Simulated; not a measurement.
**zigzag graphene nanoribbon (N = 5, H/H2 edges): bands by functional and under strain**

Aim: is the zigzag graphene nanoribbon (N = 5, H/H2 edges) a metal or a semiconductor?

Main program and level: unnamed code; DFT PBE, plane waves, PAW; relaxation of a wire's period, in the first sound run; inputs show where later runs differ.

## 1. Set-up

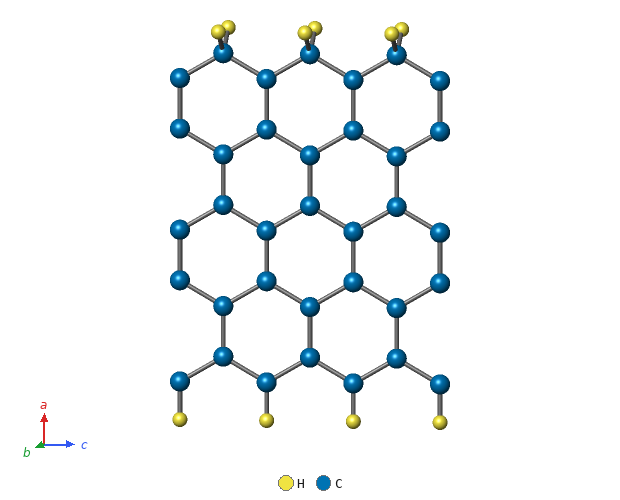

Start, viewed from the side, with the c axis across the page; hydrogen yellow, carbon blue. 1×1×3 cells are drawn. Some periodic images of atoms are drawn too.

The cell holds 13 atoms: 3 H and 10 C. Its edges and angles: a = 17.960 Å, b = 8.760 Å, c = 2.460 Å, α = 90.0°, β = 90.0°, γ = 90.0°. Vacuum lies along a and b. The structure's axis is c.

## 2. The relaxed wire

Band widths follow the bond lengths, so the wire is relaxed first. The atoms and the third cell vector are free; the box across stays fixed as vacuum. Moments are seeded so that a magnetic state can form if it lies lower. A Fermi-Dirac smearing is set since the result may be a metal. The pressure printed is a third of the stress's trace over the whole box, vacuum included; only the stress along the axis is relaxed.

input.yaml reads:

```yaml
crystal:
  lattice:
    - [17.96, 0.0, 0.0]
    - [0.0, 8.76, 0.0]
    - [0.0, 0.0, 2.4595121467]
  atoms:
    - { symbol: H, position: [0.194877506, 0.5, 0.0] }
    - { symbol: C, position: [0.254454343, 0.5, 0.0], spin: 0.5 }
    - { symbol: C, position: [0.412583519, 0.5, 0.0] }
    - { symbol: C, position: [0.491648107, 0.5, 0.0] }
    - { symbol: C, position: [0.649777283, 0.5, 0.0] }
    - { symbol: C, position: [0.728841871, 0.5, 0.0] }
    - { symbol: C, position: [0.293986637, 0.5, 0.5] }
    - { symbol: C, position: [0.373051225, 0.5, 0.5] }
    - { symbol: C, position: [0.531180401, 0.5, 0.5] }
    - { symbol: C, position: [0.610244989, 0.5, 0.5] }
    - { symbol: C, position: [0.768374165, 0.5, 0.5], spin: -0.5 }
    - { symbol: H, position: [0.805122494, 0.600456621, 0.5] }
    - { symbol: H, position: [0.805122494, 0.399543379, 0.5] }
magnetization:
  spin_polarized: true
kpoints:
  mp_grid: { grid: [1, 1, 33] }
scf:
  occupations: { method: fermi_dirac, width: 0.05 }
hamiltonian:
  xc: pbe
relax:
  cell: { fix: [a, b, alpha, beta, gamma] }
  max_steps: 60
```

Run with:

```sh
$ dft run input.yaml --threads 4 --pin off --max-ram 16384MiB --backend cpu --events-out ev --progress --plain --runs-dir out
```

Numbers of over 12 decimals in the logs are rounded to 6 here.

The program printed:

```text
Engine: dft, aarch64-unknown-linux-gnu
Pseudopotentials: kind: paw
Pseudopotential: H, paw, valence charge 1, recommended cutoff 420 eV (normal), H.paw
Pseudopotential: C, paw, valence charge 4, recommended cutoff 420 eV (normal), C.paw
Functional definition: PBE
  parameter kappa = 0.804
  parameter beta = 0.066725
  exchange = pbe_x(kappa = kappa, mu = beta*pi^2/3)
  correlation = pbe_c(beta = beta)
Crystal: 13 atoms, lattice volume = 386.954 Å³
Basis set: ecut = 420 eV, 7513 PW (Γ), exchange–correlation on 250×120×36 points (8 copies of the dense FFT grid, shifted against one another)
Bands: 35, of which v1, the nominal top of the filled ones, is band 22 counted from 1 (21 counted from 0)
Symmetry: 4 space group operations
Space group: Pmm2 (ITA 25), of the structure as read, at distance tolerance 7.3e-5 Å
Magnetic group: BNS 25.57 (UNI 155), of the structure as read, at distance tolerance 7.3e-5 Å
k-points: 17 of 33
Non-local potential: H, projectors of the file, l = 0: 2, l = 1: 1
Non-local potential: C, projectors of the file, l = 0: 2, l = 1: 2, l = 2: 1
PAW form: soft (Blöchl's): semilocal exchange-correlation on the pseudo side does not see the compensation charge
PAW one-centre angular grid: H, 110 points (default); XC on 64 Gauss nodes
PAW one-centre angular grid: C, 110 points (default); XC on 64 Gauss nodes
Initial density: superposition of atomic densities (neutral atoms: chi_scale 0, normalization atom)
Starting moments: Σ|m| = 1 μB on 2 of 13 sites
Starting magnetic order: compensated ferrimagnet; no operation exchanges its spin sublattices
Initial wavefunctions: pseudopotential atomic-orbital guess
Functional: x = pbe(κ = 0.804, μ = 0.219515), c = pbe(β = 0.066725)
SCF iter   1: F=—  HF=-2563.688395 eV  |F-HF|=—  |Δ(HF+E_count)|=         —  Δρ=3.56e-2 (↑3.56e-2 ↓3.56e-2)  dr2=2.16e1  dr2_m=1.24e-1  M=-0.010 μB ∫|m|=0.232 μB  β_m=0.30  ethr=3.10e-3  ⟨swp⟩=8.1  Hψ=6753  notcnv=0  defer=33
preconditioner: auto → LDOS  [metal: Δε(μ)=0.075 eV  Ē_g=16.258 eV  σ=0.050 eV  W_gap=0.34  n_scr=46 (ndim 8)  ℏωp=12.2 eV  f_vac=0.620  D(μ)=1.80/eV (n_scr^D=10)]
spin=Collinear: LDOS preconditioning applied to the charge; magnetization (m = ρ↑ − ρ↓) channel mixes plain (no charge-response kernel on spin).
SCF iter   2: F=—  HF=-2558.667305 eV  |F-HF|=—  |Δ(HF+E_count)|=    5.02e0  Δρ=2.25e-2 (↑2.25e-2 ↓2.23e-2)  dr2=8.13e0  dr2_m=5.32e-2  M=0.067 μB ∫|m|=0.283 μB  β_m=0.30  ethr=3.10e-3  ⟨swp⟩=3.1  Hψ=2546  notcnv=0  defer=236
SCF iter   3: F=—  HF=-2555.858466 eV  |F-HF|=—  |Δ(HF+E_count)|=    2.81e0  Δρ=7.56e-3 (↑7.11e-3 ↓7.56e-3)  dr2=1.02e0  dr2_m=2.85e-2  M=0.126 μB ∫|m|=0.292 μB  β_m=0.30  ethr=3.10e-3  ⟨swp⟩=4.6  Hψ=3482  notcnv=0  defer=271
SCF iter   4: F=—  HF=-2555.880230 eV  |F-HF|=—  |Δ(HF+E_count)|=   2.18e-2  Δρ=5.30e-3 (↑5.05e-3 ↓5.30e-3)  dr2=5.18e-1  dr2_m=1.62e-2  M=0.179 μB ∫|m|=0.323 μB  β_m=0.30  ethr=2.36e-3  ⟨swp⟩=1.9  Hψ=1242  notcnv=0  defer=271
SCF iter   5: F=—  HF=-2555.905051 eV  |F-HF|=—  |Δ(HF+E_count)|=   2.48e-2  Δρ=2.65e-3 (↑2.65e-3 ↓2.65e-3)  dr2=1.84e-1  dr2_m=1.02e-2  M=0.234 μB ∫|m|=0.355 μB  β_m=0.30  ethr=1.21e-3  ⟨swp⟩=2.3  Hψ=1145  notcnv=0  defer=271
SCF iter   6: F=—  HF=-2555.914199 eV  |F-HF|=—  |Δ(HF+E_count)|=   9.15e-3  Δρ=2.04e-3 (↑2.01e-3 ↓2.04e-3)  dr2=9.53e-2  dr2_m=7.18e-3  M=0.281 μB ∫|m|=0.382 μB  β_m=0.30  ethr=4.28e-4  ⟨swp⟩=2.0  Hψ=1067  notcnv=0  defer=271
SCF iter   7: F=—  HF=-2555.919464 eV  |F-HF|=—  |Δ(HF+E_count)|=   5.27e-3  Δρ=1.45e-3 (↑1.45e-3 ↓1.41e-3)  dr2=2.56e-2  dr2_m=5.37e-3  M=0.323 μB ∫|m|=0.414 μB  β_m=0.30  ethr=2.22e-4  ⟨swp⟩=2.1  Hψ=1190  notcnv=0  defer=271
SCF iter   8: F=—  HF=-2555.924354 eV  |F-HF|=—  |Δ(HF+E_count)|=   4.89e-3  Δρ=1.24e-3 (↑1.18e-3 ↓1.24e-3)  dr2=1.50e-2  dr2_m=4.42e-3  M=0.368 μB ∫|m|=0.464 μB  β_m=0.30  ethr=5.95e-5  ⟨swp⟩=2.5  Hψ=1561  notcnv=0  defer=265
SCF iter   9: F=—  HF=-2555.928694 eV  |F-HF|=—  |Δ(HF+E_count)|=   4.34e-3  Δρ=1.16e-3 (↑1.16e-3 ↓1.16e-3)  dr2=6.37e-3  dr2_m=4.46e-3  M=0.422 μB ∫|m|=0.524 μB  β_m=0.30  ethr=3.50e-5  ⟨swp⟩=2.5  Hψ=1298  notcnv=0  defer=265
SCF iter  10: F=—  HF=-2555.931639 eV  |F-HF|=—  |Δ(HF+E_count)|=   2.95e-3  Δρ=1.32e-3 (↑1.32e-3 ↓1.26e-3)  dr2=3.54e-3  dr2_m=5.69e-3  M=0.490 μB ∫|m|=0.604 μB  β_m=0.30  ethr=1.48e-5  ⟨swp⟩=1.9  Hψ=1065  notcnv=0  defer=265
Mixer restart at iter 10: flushing history
spin-set hold released at iteration 10 (site moments contracting): the magnetisation degrees of freedom join the quasi-Newton model from the next iteration; the mixer history was flushed
SCF iter  11: F=—  HF=-2555.935651 eV  |F-HF|=—  |Δ(HF+E_count)|=   4.01e-3  Δρ=1.62e-3 (↑1.62e-3 ↓1.50e-3)  dr2=3.66e-3  dr2_m=8.49e-3  M=0.578 μB ∫|m|=0.706 μB  β_m=0.65  ethr=8.23e-6  ⟨swp⟩=1.8  Hψ=1209  notcnv=0  defer=265
SCF iter  12: F=—  HF=-2555.935874 eV  |F-HF|=—  |Δ(HF+E_count)|=   2.23e-4  Δρ=1.61e-3 (↑1.61e-3 ↓1.43e-3)  dr2=3.54e-3  dr2_m=8.09e-3  M=0.577 μB ∫|m|=0.706 μB  β_m=0.34  ethr=8.23e-6  ⟨swp⟩=1.0  Hψ=938  notcnv=0  defer=265
SCF iter  13: F=—  HF=-2555.931275 eV  |F-HF|=—  |Δ(HF+E_count)|=   4.60e-3  Δρ=1.02e-3 (↑1.02e-3 ↓9.17e-4)  dr2=2.44e-3  dr2_m=3.21e-3  M=0.441 μB ∫|m|=0.560 μB  β_m=0.47  ethr=8.23e-6  ⟨swp⟩=2.5  Hψ=1556  notcnv=0  defer=265
SCF iter  14: F=-2555.956248 eV  HF=-2555.944235 eV  |F-HF|=1.20e-2  |Δ(HF+E_count)|=   1.30e-2  Δρ=2.08e-3 (↑2.08e-3 ↓1.86e-3)  dr2=3.58e-3  dr2_m=1.36e-2  M=0.711 μB ∫|m|=0.866 μB  β_m=0.21  ethr=5.69e-6  ⟨swp⟩=2.3  Hψ=1674  notcnv=0  defer=265
SCF iter  15: F=-2555.981987 eV  HF=-2555.963599 eV  |F-HF|=1.84e-2  |Δ(HF+E_count)|=   1.94e-2  Δρ=2.50e-3 (↑2.50e-3 ↓2.18e-3)  dr2=3.56e-3  dr2_m=1.93e-2  M=0.882 μB ∫|m|=1.081 μB  β_m=0.50  ethr=5.69e-6  ⟨swp⟩=2.2  Hψ=1755  notcnv=0  defer=265
SCF iter  16: F=-2556.005535 eV  HF=-2555.998731 eV  |F-HF|=6.80e-3  |Δ(HF+E_count)|=   3.51e-2  Δρ=1.67e-3 (↑1.67e-3 ↓1.35e-3)  dr2=2.21e-3  dr2_m=7.99e-3  M=0.984 μB ∫|m|=1.289 μB  β_m=0.70  ethr=5.69e-6  ⟨swp⟩=3.4  Hψ=2524  notcnv=0  defer=264
SCF iter  17: F=-2555.945589 eV  HF=-2555.937407 eV  |F-HF|=8.18e-3  |Δ(HF+E_count)|=   6.13e-2  Δρ=1.60e-3 (↑1.60e-3 ↓1.43e-3)  dr2=9.81e-4  dr2_m=8.11e-3  M=0.593 μB ∫|m|=0.750 μB  β_m=0.96  ethr=5.15e-6  ⟨swp⟩=3.2  Hψ=2716  notcnv=0  defer=264  recentre
SCF iter  18: F=-2556.012328 eV  HF=-2556.012782 eV  |F-HF|=4.54e-4  |Δ(HF+E_count)|=   7.54e-2  Δρ=3.89e-4 (↑2.65e-4 ↓3.89e-4)  dr2=1.07e-3  dr2_m=2.27e-4  M=0.997 μB ∫|m|=1.465 μB  β_m=0.93  ethr=2.28e-6  ⟨swp⟩=4.1  Hψ=3277  notcnv=0  defer=263
[...]
relax step   5: F+E_penalty+E_count = -2556.27214783 eV  Δ(F+E_penalty+E_count) = +9.830e-6 eV  max|allowed force component| = 1.422e-3 eV/Å  Δτ_max = 0.0004 Å  P = -0.006 GPa  Ω = 390.830 Å³  energy of the carried Pulay correction = -3.358e-3 eV  fix = [a, b, alpha, beta, gamma]  reactions: a -0.004, b -0.012 GPa  (6 SCF iters, dr2 threshold 3.82e-8 eV, accepted)
Initial wavefunctions: pseudopotential atomic-orbital guess (no wavefunctions were taken with the density)
iter 1 solved again at ethr=2.22e-7 eV; its pass at ethr=3.10e-3 eV (dr2=9.54e-5 eV) is discarded
SCF iter   1: F=—  HF=-2556.274970 eV  |F-HF|=—  |Δ(HF+E_count)|=         —  Δρ=2.85e-5 (↑2.85e-5 ↓2.68e-5)  dr2=9.15e-7  dr2_m=1.04e-8  M=0.995 μB ∫|m|=1.468 μB  β_m=0.30  ethr=2.22e-7  ⟨swp⟩=5.1  Hψ=11553  notcnv=0  defer=1
preconditioner: auto → Resta (q_TF=auto, 1.889 Å⁻¹)  ε∞=1.8  [insulator: Δε(μ)=0.472 eV  Ē_g=13.954 eV  σ=0.050 eV  W_gap=0.98  n_scr=42 (ndim 8)  ℏωp=12.3 eV  f_vac=0.673  D(μ)=0.09/eV (n_scr^D=0)  ε∞_Penn≈1.8  vacuum switching on, ρ_ref=1.4e-2 e/Å³]
spin=Collinear: Resta preconditioning applied to the charge; magnetization (m = ρ↑ − ρ↓) channel mixes plain (no charge-response kernel on spin).
SCF iter   2: F=—  HF=-2556.275266 eV  |F-HF|=—  |Δ(HF+E_count)|=   2.96e-4  Δρ=2.00e-5 (↑2.00e-5 ↓1.88e-5)  dr2=4.23e-7  dr2_m=5.01e-9  M=0.995 μB ∫|m|=1.468 μB  β_m=0.61  ethr=2.13e-9  ⟨swp⟩=2.1  Hψ=1812  notcnv=0  defer=1
SCF iter   3: F=—  HF=-2556.275779 eV  |F-HF|=—  |Δ(HF+E_count)|=   5.13e-4  Δρ=2.07e-6 (↑2.07e-6 ↓1.99e-6)  dr2=2.18e-8  dr2_m=6.58e-11  M=0.995 μB ∫|m|=1.468 μB  β_m=0.58  ethr=9.83e-10  ⟨swp⟩=2.4  Hψ=2278  notcnv=0  defer=4
SCF iter   4: F=—  HF=-2556.275787 eV  |F-HF|=—  |Δ(HF+E_count)|=   8.25e-6  Δρ=6.33e-7 (↑6.33e-7 ↓6.05e-7)  dr2=4.02e-9  dr2_m=1.51e-11  M=0.995 μB ∫|m|=1.468 μB  β_m=0.68  ethr=5.08e-11  ⟨swp⟩=2.8  Hψ=2015  notcnv=0  defer=4
SCF iter   5: F=—  HF=-2556.275803 eV  |F-HF|=—  |Δ(HF+E_count)|=   1.62e-5  Δρ=2.72e-7 (↑2.72e-7 ↓2.61e-7)  dr2=3.11e-9  dr2_m=9.42e-12  M=0.995 μB ∫|m|=1.468 μB  β_m=0.62  ethr=9.34e-12  ⟨swp⟩=3.0  Hψ=2263  notcnv=0  defer=7
SCF iter   6: F=—  HF=-2556.275803 eV  |F-HF|=—  |Δ(HF+E_count)|=   6.55e-8  Δρ=1.59e-7 (↑1.54e-7 ↓1.59e-7)  dr2=4.94e-10  dr2_m=1.66e-12  M=0.995 μB ∫|m|=1.468 μB  β_m=0.53  ethr=7.23e-12  ⟨swp⟩=2.0  Hψ=1547  notcnv=0  defer=7
iter 7 met the thresholds in force, and the SCF goes on: an eigenvalue changes by 0.06 meV, over its tolerance of 0.05 meV (output.eigenvalues, Limitations)
SCF iter   7: F=-2556.275803 eV  HF=-2556.275803 eV  |F-HF|=5.03e-10  |Δ(HF+E_count)|=   1.19e-8  Δρ=5.69e-8 (↑5.32e-8 ↓5.69e-8)  dr2=3.71e-11  dr2_m=6.60e-13  M=0.995 μB ∫|m|=1.468 μB  β_m=0.57  ethr=1.00e-12  ⟨swp⟩=4.6  Hψ=3534  notcnv=0
SCF iter   8: F=-2556.275803 eV  HF=-2556.275803 eV  |F-HF|=7.23e-11  |Δ(HF+E_count)|=  6.22e-10  Δρ=2.00e-8 (↑2.00e-8 ↓1.67e-8)  dr2=6.92e-12  dr2_m=2.56e-13  M=0.995 μB ∫|m|=1.468 μB  ethr=1.00e-12  ⟨swp⟩=3.0  Hψ=3618  notcnv=0
the starting moments, 1 μB in size (2 sites), cancel, and the state that the SCF closed on does not: its net magnetisation is 1.0e0 μB in size, over 0.1 of its absolute magnetisation of 1.4e0 μB.
SCF 6 converged in 8 iterations: F = -2556.275803 eV  dr2 = 6.92e-12
relax step   6: F+E_penalty+E_count = -2556.27580328 eV  Δ(F+E_penalty+E_count) = -3.655e-3 eV  max|allowed force component| = 2.738e-3 eV/Å  Δτ_max = 0.0000 Å  P = +0.007 GPa  Ω = 390.830 Å³  fix = [a, b, alpha, beta, gamma]  reactions: a -0.001, b +0.004 GPa  stress off target by 1.93e-2 GPa on what of the cell is left free  SCF on the basis re-selected at this cell (its energy is not comparable with the rows above)  (8 SCF iters)
basis re-selected at this cell: Δ(F+E_penalty+E_count) = -3.655e-3 eV, ΔP = +0.013 GPa vs the last step (what re-selecting the basis moved, of the pressure what is left beyond the Pulay correction that the steps carried, after the strain that the cell walked since its last selection, with what the two solves' SCF thresholds leave and, on support functions, any second-order correction that the steps lacked; it is no m [...]
SCF converged after 8 iterations
an eigenvalue changed by more than its tolerance at an iteration that met the thresholds in force, so the SCF went on 1 time: the last check found none over its tolerance
Magnetization: 0.9953 μB (21.9977 up, 21.0023 down)
Absolute magnetization: 1.4678 μB (∫|ρ↑−ρ↓|, with the PAW one-centre terms)
Spin contamination: 0.0208 ħ² per cell (⟨S²⟩ above its minimum at these occupations)
Per-site moments (μB) at R_I (Å): [(-0.0025049, 0.450619), (0.064249, 0.450619), (-0.024178, 0.587187), (0.056008, 0.587187), (-0.033501, 0.571008), (0.132978, 0.571008), (-0.029784, 0.583939), (0.058134, 0.589604), (-0.027252, 0.582370), (0.081991, 0.582370), (-0.00963864, 0.460194), (0.024767, 0.460194), (0.024767, 0.460194)]
Free energy (F): -2556.275803 eV
Harris-Foulkes:  -2556.275803 eV  (|F-HF|=7.23e-11)
Internal energy: -2556.274325 eV  (E = F + TS)
E sigma→0 (E₀):  -2556.275064 eV
Entropy (-TS):   -0.001478 eV (-0.114 meV/atom)
Fermi energy:    -1.097332 eV
--- Per-component energies (eV) ---
  E_band       = -432.370757
  E_kinetic    = 949.003553
  E_local      = -9007.279451  (includes V_loc(G=0)·N_el)
  E_nonlocal   = 277.387805
  E_hartree    = 4023.260155
  E_xc         = -506.288151
  E_vxc        = -628.019063  (∫ρ·V_xc dr)
  E_paw        = -994.986937  (= ΣΔE_a)
  E_vpaw       = -69.980053  (= ΣTr[D̂ρ^β])
  E_aug_tail   = -0.003957  (compensation charges beyond the density's cutoff)
  E_ewald      = 2702.632657
  E_smearing   = -0.001478  (= −TS)
  E_closure    = 0.000000  (closes the sum)
  Σ components = -2556.275803   (vs F -2556.275803, Δ=0.00e0)
--- Forces (eV/Å), atoms counted from 1 ---
  atom   1  H      0.00061642     0.00000000     0.00000000
  atom   2  C     -0.00107556     0.00000000     0.00000000
  atom   3  C      0.00001054     0.00000000     0.00000000
  atom   4  C      0.00011905     0.00000000     0.00000000
  atom   5  C      0.00011726     0.00000000     0.00000000
  atom   6  C     -0.00229891     0.00000000     0.00000000
  atom   7  C      0.00005982     0.00000000     0.00000000
  atom   8  C      0.00006811     0.00000000     0.00000000
  atom   9  C      0.00043191     0.00000000     0.00000000
  atom  10  C     -0.00039970     0.00000000     0.00000000
  atom  11  C      0.00273838     0.00000000     0.00000000
  atom  12  H     -0.00019380    -0.00048669     0.00000000
  atom  13  H     -0.00019380     0.00048669     0.00000000
  max |Σ_I F_I| component: 2.84e-7 eV/Å
--- Stress (GPa, compression-positive) ---
       -0.001329       0.000000       0.000000
        0.000000       0.003792       0.000000
        0.000000       0.000000       0.019293
  P = ⅓ Tr σ = 0.0073 GPa (0.073 kbar)
--- Relaxed structure (5 steps of the walk, 5 accepted, 1 SCFs on fresh bases) ---
  F+E_penalty+E_count = -2556.27580328 eV   max|allowed force component| = 2.738e-3 eV/Å   (the final SCF, on the basis selected at the relaxed cell)
  cell:  # Å, volume = 390.8297 Å³
    - [17.96, 0.0, 0.0]
    - [0.0, 8.76, 0.0]
    - [0.0, 0.0, 2.484146]
  atoms:
    - { symbol: H, position: [0.193169, 0.5, 0.0] }
    - { symbol: C, position: [0.253994, 0.5, 0.0] }
    - { symbol: C, position: [0.411354, 0.5, 0.0] }
    - { symbol: C, position: [0.490613, 0.5, 0.0] }
    - { symbol: C, position: [0.649570, 0.5, 0.0] }
    - { symbol: C, position: [0.726645, 0.5, 0.0] }
    - { symbol: C, position: [0.291807, 0.5, 0.5] }
    - { symbol: C, position: [0.371972, 0.5, 0.5] }
    - { symbol: C, position: [0.530411, 0.5, 0.5] }
    - { symbol: C, position: [0.609019, 0.5, 0.5] }
    - { symbol: C, position: [0.770905, 0.5, 0.5] }
    - { symbol: H, position: [0.809903, 0.599129, 0.5] }
    - { symbol: H, position: [0.809903, 0.400871, 0.5] }
```

The job ended after 2 min (4 threads of Arm Neoverse V1, shared host; peak memory 0.92 GiB).

Step by step:

```tsv
step	energy less that of the first step (eV)	largest force component (eV/Å)	pressure (GPa)	volume (Å³)
1	0.0000	4.4273	1.65	386.95
2	-0.2207	1.8278	0.52	389.41
3	-0.2581	0.2636	0.05	390.66
4	-0.2591	0.0247	0.00	390.81
5	-0.2591	0.0014	-0.01	390.83
6*	-0.2628	0.0027	0.01	390.83
```

Relaxation steps marked * repeat the geometry before them on a plane-wave basis chosen anew for their cell, so energy and pressure can jump there.

Forces are held to the 4 operations that the run works with; a distortion that breaks them can't arise in this run.

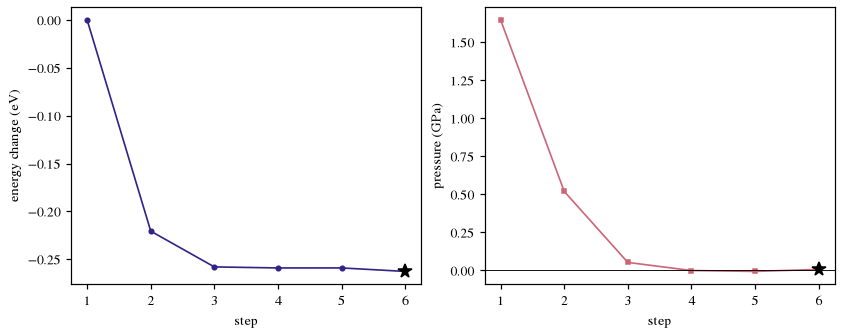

Energy and pressure along the relaxation. Stars mark steps on a basis chosen anew.

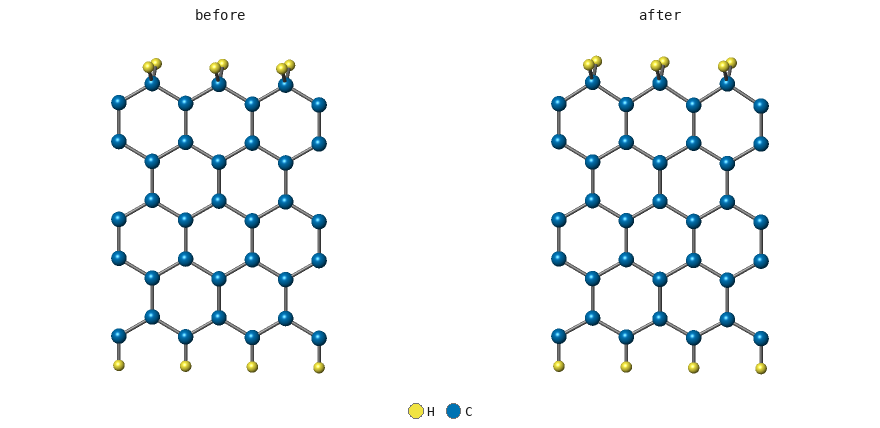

The structure before and after the relaxation, drawn at the same scale.

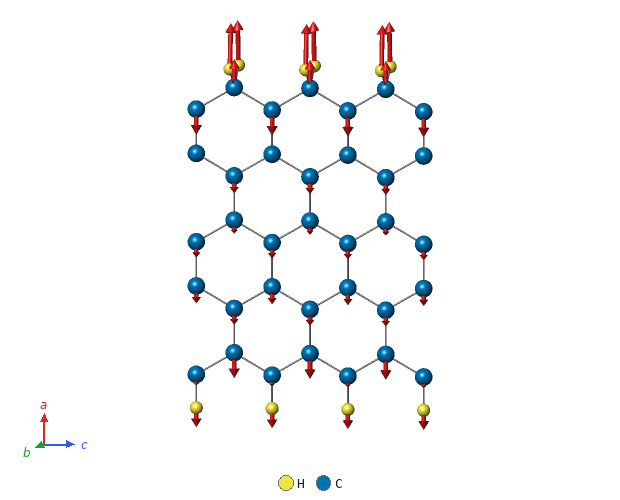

Displacements in the relaxation, exaggerated, measured against the changing cell; the longest in the cell stands for 0.09 Å. 1×1×3 cells are drawn. Some periodic images of atoms are drawn too.

```tsv
cell as run	before	after	change
c (Å)	2.460	2.484	+1.0 %
```

The atoms that moved most (Å, along periodic axes as changes of fractional coordinates times the final cell, across vacuum about the mean position):

```tsv
atom	dx	dy	dz	length
H13	0.086	0.012	0.000	0.087
H12	0.086	-0.012	0.000	0.087
C11	0.045	0.000	0.000	0.045
C6	-0.039	0.000	0.000	0.039
C7	-0.039	0.000	0.000	0.039
H1	-0.031	0.000	0.000	0.031
C3	-0.022	0.000	0.000	0.022
C10	-0.022	0.000	0.000	0.022
```

Numbers from this step:

- energy at zero smearing: -2556.2751 eV
- total moment: 0.9953 μB
- absolute moment: 1.468 μB
- cell length along the wire: 2.484 Å

(Part 1 of 4 ends here.)

[Logs are printed without paths, hosts, clocks, repeated set-up lines and the standing remarks that a program may print on its own settings, such as how far it seeks lower states.]

[Hosts, paths, dates, database ids (printed as entryN), source tags and the programs' standing remarks are cut or masked in the printed files.]
